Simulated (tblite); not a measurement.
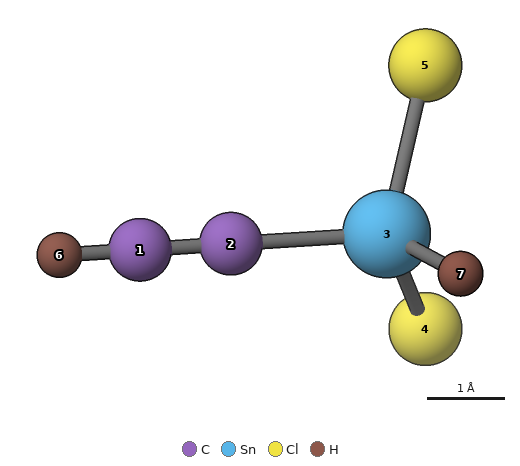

The input geometry (ball-and-stick view, seen at a tilt; atoms are numbered from 1 in the order of the input). Sticks mark near contacts.

## Run report: C2H2Cl2Sn, geometry relaxation (part 1 of 2)

System: C2H2Cl2Sn.
Method: GFN1-xTB, R-SCC (tblite 0.8.0).

The geometry comes from this level: PBE0-D4/def2-TZVP.

### The program's output
```
step      energy/Eh       max grad     grad norm
   0    -16.268974142    7.988e-03    1.594e-02
   1    -16.269106212    8.168e-03    1.431e-02
   2    -16.269197833    3.135e-03    5.932e-03
   3    -16.269218085    1.673e-03    3.284e-03
   4    -16.269238134    9.323e-04    2.308e-03
   5    -16.269244558    1.061e-03    2.174e-03
   6    -16.269253347    9.433e-04    1.997e-03
   7    -16.269260681    6.197e-04    1.720e-03
   8    -16.269265059    6.137e-04    1.219e-03
   9    -16.269266954    5.094e-04    9.976e-04
  10    -16.269268831    4.309e-04    1.081e-03
  11    -16.269271621    5.747e-04    1.304e-03
  12    -16.269274578    5.012e-04    1.229e-03
  13    -16.269276423    3.634e-04    7.869e-04
  14    -16.269277149    2.236e-04    4.758e-04
  15    -16.269277474    2.042e-04    3.965e-04
  16    -16.269277737    1.925e-04    3.889e-04
  17    -16.269278031    2.711e-04    4.266e-04
  18    -16.269278423    3.794e-04    5.047e-04
  19    -16.269278931    3.817e-04    5.453e-04
  20    -16.269279380    2.359e-04    4.229e-04
  21    -16.269279586    1.187e-04    2.206e-04
  22    -16.269279645    1.153e-04    1.498e-04
  23    -16.269279682    1.042e-04    1.575e-04
  24    -16.269279739    7.893e-05    1.850e-04
  25    -16.269279810    7.306e-05    1.772e-04
  26    -16.269279848    4.202e-05    9.736e-05
  27    -16.269279858    1.167e-05    2.774e-05
converged: True - Optimization terminated successfully.
final geometry (angstrom)
C     -1.668293     1.350326     0.384020
C     -0.746827     0.593609     0.230661
Sn     0.841335    -0.709412    -0.034370
Cl     0.155922    -2.373188    -1.466658
Cl     2.543968     0.454391    -1.052224
H     -2.480885     2.016748     0.524791
H      1.416081    -1.400474     1.368179
Total energy: -42714.98775898 kJ/mol
HOMO -12.6578 eV
LUMO -7.5534 eV, gap 5.1043 eV
|mu|: 3.4146 D, components -1.2497 0.5981 3.1209
Charges: C1=-0.0383 C2=-0.0398 Sn3=+0.2029 Cl4=-0.1344 Cl5=-0.1344 H6=+0.0691 H7=+0.0748
```

### Trajectory as extended XYZ (Å, eV, eV/Å), 28 frames, from step=0 to step=27
```
7
Properties=species:S:1:pos:R:3:forces:R:3 step=0 energy=-442.70134
C    -1.6680    1.3497    0.3865    0.0509  -0.0389  -0.0261
C    -0.7449    0.5924    0.2245   -0.4107   0.3335   0.0986
Sn    0.8338   -0.7045   -0.0253    0.3454  -0.2988   0.0518
Cl    0.1639   -2.3659   -1.4820    0.0139   0.0618   0.0820
Cl    2.5402    0.4484   -1.0695   -0.0699  -0.0373   0.0679
H    -2.4853    2.0209    0.5253    0.1799  -0.1489  -0.0270
H     1.4216   -1.4090    1.3949   -0.1094   0.1286  -0.2472
7
Properties=species:S:1:pos:R:3:forces:R:3 step=1 energy=-442.70493
C    -1.6675    1.3493    0.3862   -0.4200   0.3471   0.0582
C    -0.7491    0.5958    0.2255    0.2404  -0.2010  -0.0120
Sn    0.8374   -0.7076   -0.0248    0.1717  -0.1493   0.0318
Cl    0.1640   -2.3653   -1.4812    0.0102   0.0426   0.0682
Cl    2.5395    0.4480   -1.0688   -0.0498  -0.0284   0.0582
H    -2.4834    2.0194    0.5250    0.1271  -0.1053  -0.0192
H     1.4205   -1.4077    1.3924   -0.0795   0.0943  -0.1851
7
Properties=species:S:1:pos:R:3:forces:R:3 step=2 energy=-442.70743
C    -1.6715    1.3527    0.3866    0.1612  -0.1303  -0.0399
C    -0.7502    0.5967    0.2263    0.0224  -0.0226   0.0296
Sn    0.8423   -0.7118   -0.0240    0.0012   0.0007  -0.0109
Cl    0.1643   -2.3643   -1.4797    0.0047   0.0164   0.0488
Cl    2.5383    0.4474   -1.0676   -0.0222  -0.0156   0.0443
H    -2.4805    2.0169    0.5246   -0.1300   0.1061   0.0230
H     1.4186   -1.4055    1.3882   -0.0373   0.0454  -0.0949
7
Properties=species:S:1:pos:R:3:forces:R:3 step=3 energy=-442.70798
C    -1.6706    1.3519    0.3863    0.0500  -0.0391  -0.0199
C    -0.7496    0.5961    0.2265    0.0467  -0.0423   0.0241
Sn    0.8423   -0.7118   -0.0240    0.0043  -0.0015  -0.0146
Cl    0.1643   -2.3641   -1.4792    0.0033   0.0128   0.0453
Cl    2.5381    0.4472   -1.0672   -0.0185  -0.0131   0.0417
H    -2.4816    2.0178    0.5248   -0.0524   0.0424   0.0094
H     1.4183   -1.4051    1.3873   -0.0334   0.0408  -0.0860
7
Properties=species:S:1:pos:R:3:forces:R:3 step=4 energy=-442.70852
C    -1.6694    1.3511    0.3858   -0.0325   0.0282  -0.0030
C    -0.7483    0.5949    0.2273    0.0339  -0.0314   0.0232
Sn    0.8431   -0.7125   -0.0243   -0.0203   0.0212  -0.0282
Cl    0.1645   -2.3636   -1.4777   -0.0019  -0.0017   0.0319
Cl    2.5374    0.4467   -1.0658   -0.0032  -0.0035   0.0317
H    -2.4830    2.0189    0.5250    0.0406  -0.0338  -0.0076
H     1.4171   -1.4036    1.3842   -0.0165   0.0210  -0.0479
7
Properties=species:S:1:pos:R:3:forces:R:3 step=5 energy=-442.70870
C    -1.6691    1.3508    0.3855   -0.0250   0.0217  -0.0022
C    -0.7478    0.5944    0.2279    0.0107  -0.0120   0.0243
Sn    0.8434   -0.7127   -0.0247   -0.0334   0.0326  -0.0313
Cl    0.1645   -2.3633   -1.4767   -0.0055  -0.0107   0.0227
Cl    2.5370    0.4465   -1.0648    0.0063   0.0030   0.0248
H    -2.4830    2.0189    0.5250    0.0546  -0.0451  -0.0106
H     1.4163   -1.4027    1.3822   -0.0077   0.0106  -0.0277
7
Properties=species:S:1:pos:R:3:forces:R:3 step=6 energy=-442.70894
C    -1.6687    1.3505    0.3849    0.0005   0.0001  -0.0028
C    -0.7471    0.5936    0.2293   -0.0195   0.0137   0.0231
Sn    0.8432   -0.7123   -0.0258   -0.0403   0.0380  -0.0277
Cl    0.1644   -2.3632   -1.4749   -0.0114  -0.0236   0.0083
Cl    2.5367    0.4462   -1.0631    0.0199   0.0132   0.0137
H    -2.4824    2.0184    0.5249    0.0485  -0.0399  -0.0106
H     1.4151   -1.4012    1.3791    0.0022  -0.0013  -0.0040
7
Properties=species:S:1:pos:R:3:forces:R:3 step=7 energy=-442.70914
C    -1.6682    1.3502    0.3844    0.0172  -0.0142  -0.0021
C    -0.7466    0.5930    0.2308   -0.0310   0.0242   0.0175
Sn    0.8423   -0.7114   -0.0272   -0.0285   0.0264  -0.0169
Cl    0.1642   -2.3635   -1.4732   -0.0162  -0.0319  -0.0031
Cl    2.5367    0.4462   -1.0614    0.0288   0.0210   0.0046
H    -2.4813    2.0175    0.5247    0.0233  -0.0191  -0.0070
H     1.4142   -1.4000    1.3763    0.0064  -0.0064   0.0069
7
Properties=species:S:1:pos:R:3:forces:R:3 step=8 energy=-442.70925
C    -1.6679    1.3500    0.3841    0.0134  -0.0114   0.0007
C    -0.7464    0.5928    0.2319   -0.0199   0.0158   0.0098
Sn    0.8411   -0.7102   -0.0284   -0.0049   0.0051  -0.0065
Cl    0.1638   -2.3642   -1.4723   -0.0175  -0.0316  -0.0066
Cl    2.5371    0.4465   -1.0603    0.0287   0.0229   0.0013
H    -2.4802    2.0166    0.5244   -0.0042   0.0036  -0.0025
H     1.4138   -1.3994    1.3749    0.0044  -0.0043   0.0038
7
Properties=species:S:1:pos:R:3:forces:R:3 step=9 energy=-442.70931
C    -1.6678    1.3499    0.3840    0.0007  -0.0011   0.0032
C    -0.7465    0.5928    0.2324   -0.0044   0.0034   0.0047
Sn    0.8405   -0.7096   -0.0289    0.0109  -0.0085  -0.0041
Cl    0.1634   -2.3649   -1.4721   -0.0160  -0.0262  -0.0039
Cl    2.5377    0.4470   -1.0599    0.0234   0.0201   0.0029
H    -2.4798    2.0162    0.5243   -0.0160   0.0133  -0.0002
H     1.4137   -1.3994    1.3746    0.0015  -0.0009  -0.0025
7
Properties=species:S:1:pos:R:3:forces:R:3 step=10 energy=-442.70936
C    -1.6677    1.3499    0.3841   -0.0124   0.0097   0.0053
C    -0.7467    0.5929    0.2329    0.0096  -0.0078   0.0002
Sn    0.8401   -0.7092   -0.0294    0.0222  -0.0177  -0.0062
Cl    0.1629   -2.3660   -1.4720   -0.0131  -0.0182   0.0011
Cl    2.5386    0.4477   -1.0596    0.0154   0.0151   0.0060
H    -2.4797    2.0161    0.5241   -0.0212   0.0174   0.0010
H     1.4138   -1.3994    1.3744   -0.0005   0.0014  -0.0075
7
Properties=species:S:1:pos:R:3:forces:R:3 step=11 energy=-442.70943
C    -1.6678    1.3499    0.3841   -0.0240   0.0192   0.0073
C    -0.7468    0.5929    0.2337    0.0210  -0.0167  -0.0054
Sn    0.8399   -0.7089   -0.0304    0.0295  -0.0230  -0.0124
Cl    0.1618   -2.3678   -1.4718   -0.0080  -0.0061   0.0083
Cl    2.5402    0.4490   -1.0589    0.0035   0.0071   0.0102
H    -2.4798    2.0162    0.5239   -0.0213   0.0175   0.0018
H     1.4137   -1.3993    1.3737   -0.0008   0.0020  -0.0097
7
Properties=species:S:1:pos:R:3:forces:R:3 step=12 energy=-442.70951
C    -1.6680    1.3501    0.3843   -0.0242   0.0193   0.0073
C    -0.7469    0.5928    0.2347    0.0207  -0.0158  -0.0102
Sn    0.8403   -0.7090   -0.0317    0.0258  -0.0187  -0.0191
Cl    0.1603   -2.3700   -1.4712   -0.0027   0.0051   0.0138
Cl    2.5421    0.4506   -1.0578   -0.0073  -0.0007   0.0129
H    -2.4801    2.0165    0.5237   -0.0142   0.0116   0.0016
H     1.4136   -1.3989    1.3724    0.0019  -0.0007  -0.0063
7
Properties=species:S:1:pos:R:3:forces:R:3 step=13 energy=-442.70956
C    -1.6681    1.3502    0.3844   -0.0120   0.0092   0.0053
C    -0.7468    0.5927    0.2354    0.0089  -0.0056  -0.0119
Sn    0.8409   -0.7093   -0.0330    0.0123  -0.0074  -0.0187
Cl    0.1593   -2.3716   -1.4705   -0.0004   0.0083   0.0133
Cl    2.5433    0.4517   -1.0567   -0.0099  -0.0033   0.0116
H    -2.4806    2.0169    0.5236   -0.0044   0.0034   0.0007
H     1.4134   -1.3986    1.3712    0.0056  -0.0047  -0.0004
7
Properties=species:S:1:pos:R:3:forces:R:3 step=14 energy=-442.70958
C    -1.6682    1.3503    0.3845   -0.0006  -0.0001   0.0032
C    -0.7467    0.5927    0.2355   -0.0013   0.0029  -0.0113
Sn    0.8413   -0.7096   -0.0336    0.0010   0.0010  -0.0115
Cl    0.1590   -2.3719   -1.4701   -0.0012   0.0050   0.0092
Cl    2.5435    0.4520   -1.0561   -0.0062  -0.0013   0.0082
H    -2.4808    2.0171    0.5236    0.0013  -0.0013   0.0002
H     1.4133   -1.3985    1.3707    0.0070  -0.0063   0.0019
7
Properties=species:S:1:pos:R:3:forces:R:3 step=15 energy=-442.70959
C    -1.6683    1.3503    0.3845    0.0045  -0.0042   0.0019
C    -0.7467    0.5927    0.2354   -0.0050   0.0060  -0.0105
Sn    0.8415   -0.7097   -0.0340   -0.0042   0.0041  -0.0029
Cl    0.1589   -2.3719   -1.4698   -0.0026   0.0011   0.0054
Cl    2.5434    0.4520   -1.0558   -0.0020   0.0013   0.0053
H    -2.4809    2.0171    0.5236    0.0029  -0.0026   0.0002
H     1.4134   -1.3985    1.3705    0.0065  -0.0056   0.0006
7
Properties=species:S:1:pos:R:3:forces:R:3 step=16 energy=-442.70960
C    -1.6683    1.3503    0.3846    0.0055  -0.0049   0.0009
C    -0.7467    0.5927    0.2351   -0.0047   0.0056  -0.0099
Sn    0.8416   -0.7097   -0.0343   -0.0060   0.0043   0.0059
Cl    0.1588   -2.3718   -1.4695   -0.0037  -0.0021   0.0022
Cl    2.5433    0.4521   -1.0556    0.0013   0.0034   0.0029
H    -2.4809    2.0171    0.5236    0.0027  -0.0026   0.0006
H     1.4136   -1.3987    1.3705    0.0049  -0.0038  -0.0027
7
Properties=species:S:1:pos:R:3:forces:R:3 step=17 energy=-442.70961
C    -1.6683    1.3503    0.3847    0.0036  -0.0031  -0.0001
C    -0.7468    0.5929    0.2346   -0.0015   0.0028  -0.0093
Sn    0.8415   -0.7097   -0.0346   -0.0053   0.0026   0.0139
Cl    0.1585   -2.3719   -1.4692   -0.0043  -0.0040  -0.0002
Cl    2.5433    0.4522   -1.0552    0.0035   0.0047   0.0010
H    -2.4809    2.0171    0.5236    0.0015  -0.0017   0.0014
H     1.4139   -1.3989    1.3704    0.0026  -0.0012  -0.0069
7
Properties=species:S:1:pos:R:3:forces:R:3 step=18 energy=-442.70962
C    -1.6683    1.3502    0.3850   -0.0003   0.0004  -0.0013
C    -0.7468    0.5931    0.2338    0.0032  -0.0014  -0.0080
Sn    0.8414   -0.7095   -0.0348   -0.0028  -0.0004   0.0195
Cl    0.1581   -2.3722   -1.4687   -0.0043  -0.0046  -0.0017
Cl    2.5435    0.4526   -1.0546    0.0043   0.0050  -0.0003
H    -2.4809    2.0171    0.5236   -0.0001  -0.0004   0.0024
H     1.4143   -1.3993    1.3701    0.0001   0.0014  -0.0106
7
Properties=species:S:1:pos:R:3:forces:R:3 step=19 energy=-442.70963
C    -1.6683    1.3502    0.3852   -0.0046   0.0043  -0.0032
C    -0.7469    0.5933    0.2327    0.0075  -0.0054  -0.0055
Sn    0.8413   -0.7094   -0.0350    0.0009  -0.0035   0.0196
Cl    0.1574   -2.3726   -1.4680   -0.0034  -0.0034  -0.0019
Cl    2.5437    0.4532   -1.0538    0.0033   0.0040  -0.0009
H    -2.4809    2.0170    0.5237   -0.0018   0.0008   0.0036
H     1.4149   -1.3997    1.3696   -0.0019   0.0033  -0.0116
```

Timing: the tblite run behind this (7 atoms in its input) took 1 s (wall time) on one thread of Intel Xeon at 2.7 GHz. The host was shared with other jobs, which can slow a run.
